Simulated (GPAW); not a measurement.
# CsBr (honeycomb monolayer): changed settings of a GW run in GPAW

What do changed inputs do to GW on CsBr (honeycomb monolayer)?

Main program and level: GPAW 26.7.0; LDA and many-body steps on it, plane waves.

### 1. The structure

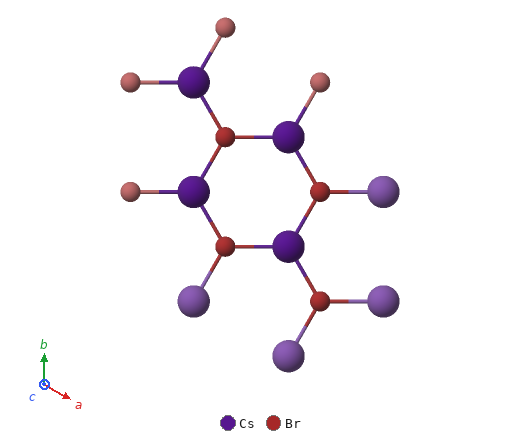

The cell as given, from above (caesium purple, bromine red). 2×2×1 cells are drawn. Some periodic images of atoms are drawn too.

The cell holds 2 atoms: 1 Cs and 1 Br. Cell: a = 5.778 Å, b = 5.778 Å, c = 11.400 Å, α = 90.0°, β = 90.0°, γ = 120.0°. Vacuum lies along c.

As a file:

```cif
data_structure
_symmetry_space_group_name_H-M 'P 1'
_symmetry_Int_Tables_number 1
_cell_length_a 5.7781
_cell_length_b 5.7781
_cell_length_c 11.4000
_cell_angle_alpha 90.000
_cell_angle_beta 90.000
_cell_angle_gamma 120.000
_cell_volume 329.62
loop_
_atom_site_label
_atom_site_type_symbol
_atom_site_fract_x
_atom_site_fract_y
_atom_site_fract_z
_atom_site_occupancy
Cs1 Cs 0.33333 0.66667 0.49961 1
Br2 Br 0.66667 0.33333 0.50038 1
```

The structure was relaxed with LDA. The runs that relaxed it are not among those shown. Spin-orbit coupling is left out unless a step names it.

### 2. Base

This step: GPAW 26.7.0; G0W0 on LDA, plane waves, PAW.

G0W0 replaces the xc potential by the self-energy, built once from these orbitals. Only a window of levels is corrected, while the sums run over the empty bands that the input names.

run.py reads:

```python
import json
import numpy as np
from gpaw.mpi import world
from gpaw.response.g0w0 import G0W0

gw = G0W0('full.gpw',
    filename='gw',
    kpts=[0, 4],
    bands=(6, 10),
    ecut=18,
    nbands=57,
    truncation='2D',
    integrate_gamma='sphere',
    q0_correction=True,
    frequencies={'type': 'nonlinear', 'domega0': 0.15, 'omega2': 15.0},
    eta=0.1,
    nblocksmax=True)
gw.calculate()
res = {mode: {k: v for k, v in r.items() if k != 'sigma_eskwn'}
       for mode, r in gw.all_results.items()}

if world.rank == 0:
    with open('result.json', 'w') as f:
        json.dump(res, f, default=lambda x: x.tolist())
```

The run is started by

```sh
mpirun -n 4 gpaw python run.py
```

Numbers of over 12 decimals in the logs are rounded to 6 here.

Log:

```text
Using integrator: PointIntegrator
NonLinearFrequencyDescriptor(from 0.000 to 39.532 eV, 127 points)
Nonperiodic BCs:  [False False  True]
Using integrator: PointIntegrator
NonLinearFrequencyDescriptor(from 0.000 to 39.532 eV, 127 points)
Nonperiodic BCs:  [False False  True]
Applying analytical 2D correction to W:
    Evaluating Gamma point contribution to W on a 13x13x1 grid
  ___  _ _ _
 |   || | | |
 | | || | | |
 |__ ||_____|
 |___|

BZ k-points: Symmetries present (total): 6

  [... matrices ...]
36 k-points: 6 x 6 x 1 Monkhorst-Pack grid + [1/12,1/12,0.000000]
7 k-points in the irreducible part of the Brillouin zone
       k-points in crystal coordinates                weights
   0:     0.00000000    0.00000000    0.00000000          1/36
   1:     0.16666667    0.00000000    0.00000000          6/36
   2:     0.33333333   -0.16666667    0.00000000          6/36
   3:     0.33333333    0.00000000    0.00000000          6/36
   4:     0.33333333    0.33333333    0.00000000          2/36
   5:     0.50000000    0.33333333    0.00000000         12/36
   6:     0.50000000    0.50000000    0.00000000          3/36

Distributing spins, k-points and bands (1 x 2 x 4) over 1 process
Number of blocks: 4

Quasi particle states:
k-points (IBZ indices): [0, 4]
Band range: (6, 10)
  [... matrices ...]
Computational parameters:
Plane wave cut-off: 18 eV
Number of bands: 57
Coulomb cutoff: 2D
Broadening: 0.1 eV

fxc modes: GW
Kernel: RPA
Using full-frequency real axis integration
Summing all q:

Calculating screened Coulomb potential
2D Coulomb truncation
NonLinearFrequencyDescriptor(from 0.000 to 39.532 eV, 127 points)
Removing empty qpoint cache files...

Calculating chi0 body with:
    Ground state adapter containing:
    Number of spins: 1
    Number of kpoints: 36
    Number of irreducible kpoints: 7
    Number of completely occupied states: 8
    Number of partially occupied states: 8
    Occupied states memory: 6.15234375 M / cpu

    Linear response parametrization:
    q_c: [1.3877787807814457e-17, 1.3877787807814457e-17, 0.0]
    Number of frequency points: 127
    Planewave cutoff: 18.0
    Number of bands: 57
    Number of planewaves: 49
    Broadening (eta): 0.1
    comm.size: 4
    kncomm.size: 1
    blockcomm.size: 4

    Memory estimate of potentially large arrays:
        chi0_wGG: 1.163204 M / cpu
Integrating chi0 body.

Symmetries of q_c:
    Direct symmetries (Uq -> q): 6
    Indirect symmetries (TUq -> q): 6
In total 12 allowed symmetries.

  [... matrices ...]
7 groups of equivalent kpoints. 80.555556% reduction.

Integral kind: spectral function
Integrating chi0 head and wings.

Symmetries of q_c:
    Direct symmetries (Uq -> q): 6
    Indirect symmetries (TUq -> q): 6
In total 12 allowed symmetries.

  [... matrices ...]
7 groups of equivalent kpoints. 80.555556% reduction.

Integral kind: spectral function wings

Calculating chi0 body with:
    Ground state adapter containing:
    Number of spins: 1
    Number of kpoints: 36
    Number of irreducible kpoints: 7
    Number of completely occupied states: 8
    Number of partially occupied states: 8
[... the further q-points ...]

Results:
f:      Occupation numbers
eps:     KS-eigenvalues [eV]
vxc:     KS vxc [eV]
exx:     Exact exchange [eV]
sigma:   Self-energies [eV]
dsigma:  Self-energy derivatives
Z:       Renormalization factors
qp:      QP-energies [eV]

k-point 0 (0): (0.000, 0.000, 0.000)                GW
band       f     eps     vxc     exx   sigma  dsigma       Z      qp
                                                                   GW
   6   1.000  -4.243 -14.893 -18.575   1.704  -0.205   0.830  -5.884
   7   1.000  -4.018 -14.594 -18.393   1.628  -0.193   0.838  -5.838
   8   0.000   0.247  -4.445  -1.755  -1.188  -0.086   0.920   1.630
   9   0.000   1.924  -3.903  -1.669  -0.942  -0.077   0.928   3.124

k-point 1 (4): (0.333, 0.333, 0.000)                GW
band       f     eps     vxc     exx   sigma  dsigma       Z      qp
                                                                   GW
   6   1.000  -4.096 -14.385 -18.202   1.624  -0.199   0.834  -5.925
   7   1.000  -3.857 -15.779 -19.356   1.710  -0.175   0.851  -5.444
   8   0.000   1.491  -6.250  -2.818  -1.356  -0.113   0.899   3.358
   9   0.000   1.864  -5.635  -2.337  -1.258  -0.097   0.911   3.723
```

Wall time 36 s (4 MPI ranks of Arm Neoverse V1, shared host); peak memory 2 GiB; 2.4 min of CPU time.

This step gave:

```
G0W0 gap on the points computed              : 7.074 eV
least direct G0W0 gap on the computed points : 7.468 eV
Z at the valence top                         : 0.8510
Z at the conduction bottom                   : 0.9205
starting gap on the mesh                     : 4.104 eV
k of the valence top                         : 0.3333, 0.3333, 0
k of the conduction bottom                   : 0, 0, 0
```

The gap on the mesh goes from 4.10 eV to 7.07 eV, a correction of +2.97 eV.

### 3. Response cutoff of 2 eV

run.py, as its differences from that of step 2:

```diff
@@ -9,4 +9,4 @@
     bands=(6, 10),
-    ecut=18,
-    nbands=57,
+    ecut=2,
+    nbands=28,
     truncation='2D',
```

The run is started by

```sh
mpirun -n 4 gpaw python run.py
```

Log:

```text

--- the script ended with ---
AssertionError
```

Run time: 12 s. Hardware: 4 MPI ranks; peak memory 1.1 GiB.

The run stopped with an error after 12 s.

The fault put into this input: response cutoff of 2 eV.

### 4. Side by side

Times are wall times on 4 MPI ranks of Arm Neoverse V1, shared host, good to a factor of about two.

| run | mesh | bands | screening cutoff (eV) | DFT gap (eV) | gap on the mesh (eV) | direct (eV) | time |
| --- | --- | --- | --- | --- | --- | --- | --- |
| base | 6×6×1 | 57 | 18 | 4.104 | 7.074 | 7.468 | 36 s |

### 5. Summary of results

- base: 7.074 eV
- known limits: not at the basis limit; no spin-orbit coupling

**Reading.** Bands and cutoff are finite, so the gap is not at the basis limit. The miss can reach some tenths of an eV and take either sign; the mesh is an error of its own. These stock PAW sets were not made for GW; the filled d or f shell of Br lies in the frozen core, which bears on start and correction. In the G0W0 run levels were corrected at 2 k points alone, so a gap called «on the mesh» is the least over those, and an edge elsewhere would be missed. Mesh or cutoff lie under what a gap needs, so these runs test behaviour and cost; their gaps are not to be quoted. The many-body steps are scalar-relativistic: spin-orbit coupling is not in them.

[Paths, hosts, dates, memory and timing lines, banners, echoed tables and standing remarks are left out of the program output.]

[Logs are printed without paths, hosts, clocks, repeated set-up lines and the standing remarks that a program may print on its own settings, such as how far it seeks lower states.]

[Runs of the session that timed out or met a known fault of the program may be left out.]

[Hosts, paths, dates, database ids (printed as entryN), source tags and the programs' standing remarks are cut or masked in the printed files.]
